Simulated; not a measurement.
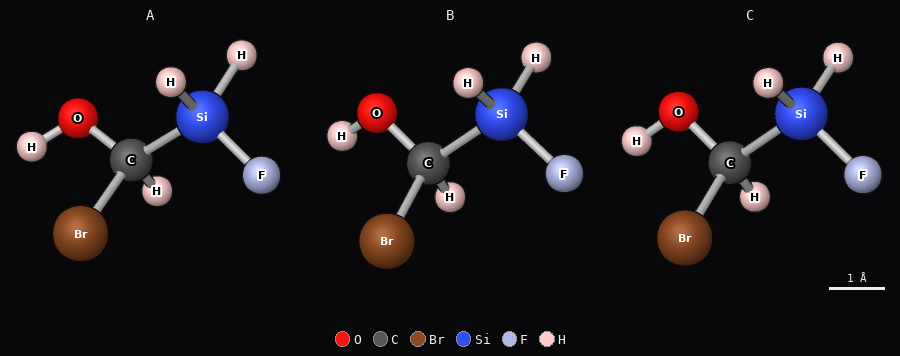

3 geometries from one relaxation of CH$_{4}$BrFOSi, in shuffled order. A ball-and-stick model, seen at a tilt.

The run was meant to prepare an end point of a later path (torsion) calculation, from a guessed geometry; whether the relaxed structure still is that end point isn't judged here.

All numbers below come from RKS PBE-D4/def2-SVP. Set-up: no spin polarisation; force threshold 0.015 eV/Å; at most 40 steps.

### Order the frames from highest to lowest energy.

A, C, B. They are steps 0, 2, 8, at +11.8 kcal/mol, +1.52 kcal/mol relative to the last. The energy falls by 11.8 kcal/mol in 8 geometry steps. The largest force component goes from 2.9 to 0.0048 eV/Å. An H atom moves most after the best rigid fit: 0.45 Å. By element the largest moves are H 0.45 Å, O 0.26 Å, Br 0.24 Å, F 0.08 Å, C 0.08 Å, Si 0.07 Å. Among the contacts that change: C–Si 1.812 → 1.908 Å, Br–C 1.980 → 2.041 Å, H–Si 1.525 → 1.495 Å, F–Si 1.611 → 1.637 Å. Bond angles that change, for instance: O–C–Si 120.3° → 108.3°, O–C–H 104.5° → 114.6°, H–Si–H 105.1° → 112.4°. Among other motions, groups turn about C–O by about 45°.

Timing: the PBE-D4/def2-SVP relaxation behind this (9 atoms in its input) needed 22 s of wall time on 2 threads of Intel Xeon Platinum 8488C (Sapphire Rapids), with a peak memory of 0.21 GiB. The host was shared with other jobs. The program was a development build.
